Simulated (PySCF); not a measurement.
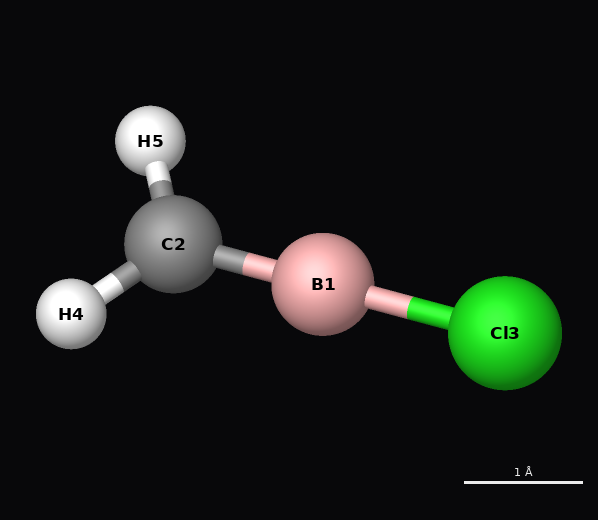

The computed structure is the end point of a PBE0-D4/def2-TZVP optimisation. No frequency run is at hand to confirm it as a minimum.

Estimate the angles C2–B1–Cl3, B1–C2–H4, H4–C2–H5.

```
    angle  degrees
C2–B1–Cl3    180.0
 B1–C2–H4    122.1
 H4–C2–H5    115.8
```

The PBE0-D4/def2-TZVP relaxation behind this (5 atoms in its input) took 12 s (wall time) on 4 threads of Arm Neoverse V2. The host was shared with other jobs.
